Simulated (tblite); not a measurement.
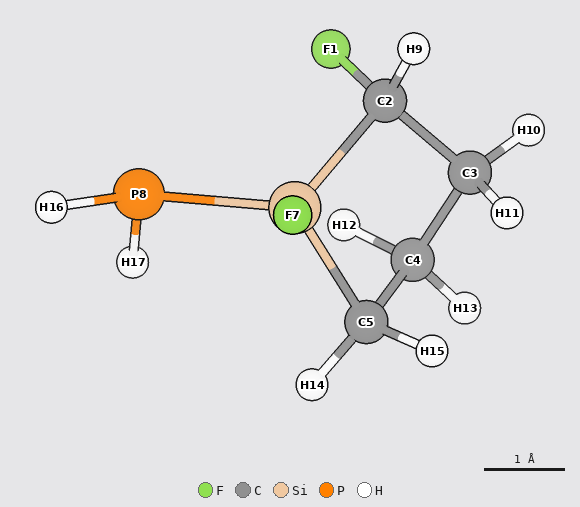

Starting structure of C$_{4}$H$_{9}$F$_{2}$PSi. The picture is a ball-and-stick view, seen at a tilt.

All numbers below come from GFN2-xTB geometry optimisation, gas phase (tblite 0.8.0).

```xyz
17

F     0.1767   -1.0818   -1.9246
C    -0.3860   -1.3298   -0.7008
C    -1.5661   -0.4238   -0.4294
C    -1.0090    0.9948   -0.3282
C    -0.2965    0.8786    1.0331
Si    0.7745   -0.6063    0.5981
F     1.0341   -1.6133    1.8888
P     2.5954    0.1346   -0.3685
H    -0.6005   -2.3942   -0.5054
H    -2.3631   -0.5156   -1.1865
H    -1.9257   -0.6778    0.5989
H    -0.2035    1.1151   -1.0750
H    -1.7745    1.7709   -0.3340
H     0.3011    1.7703    1.2626
H    -1.0405    0.6298    1.8138
H     3.8093   -0.1924    0.3271
H     2.4672    1.5530   -0.6800
```

> Where does the relaxation end?

The atom that moves furthest after the best rigid fit is H17 (1.40 Å). Largest moves by element: H 1.40 Å, P 0.75 Å, C 0.28 Å, Si 0.18 Å, F 0.13 Å. Some distances before and after: P8–H17 1.458 → 1.385 Å, P8–H16 1.437 → 1.388 Å, Si6–P8 2.191 → 2.232 Å, C2–Si6 1.886 → 1.926 Å. Among the angles between lasting bonds that change: H16–P8–H17 113.5° → 92.9°, Si6–P8–H16 114.3° → 94.8°, C5–Si6–P8 108.0° → 125.6°. Among other motions, torsion angles change about C3–C4 by about 25°. After 141 geometry steps the energy has fallen by 33.6 kcal/mol. The run took 1.2 s on 1 thread of Arm Neoverse V1, with other jobs on the host.

Final geometry:

```xyz
17

F     0.2194   -0.9704   -1.9782
C    -0.2885   -1.2189   -0.7043
C    -1.5676   -0.4149   -0.5047
C    -1.1849    1.0136   -0.1167
C    -0.1840    0.9515    1.0429
Si    0.9364   -0.5385    0.6177
F     0.9075   -1.5717    1.8772
P     3.0403   -0.4155   -0.1187
H    -0.4734   -2.2952   -0.6741
H    -2.1728   -0.4294   -1.4125
H    -2.1365   -0.8785    0.3027
H    -0.7170    1.4964   -0.9768
H    -2.0680    1.5921    0.1565
H     0.3330    1.9022    1.1556
H    -0.7092    0.7561    1.9788
H     3.3484    0.7308    0.6008
H     2.7099    0.3026   -1.2563
```

After the run, drawn alike:

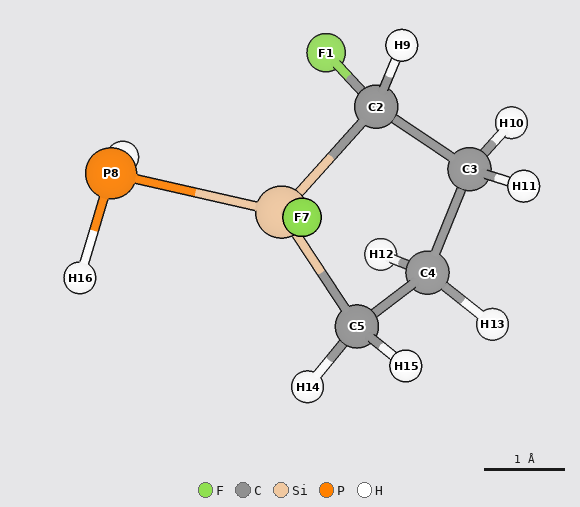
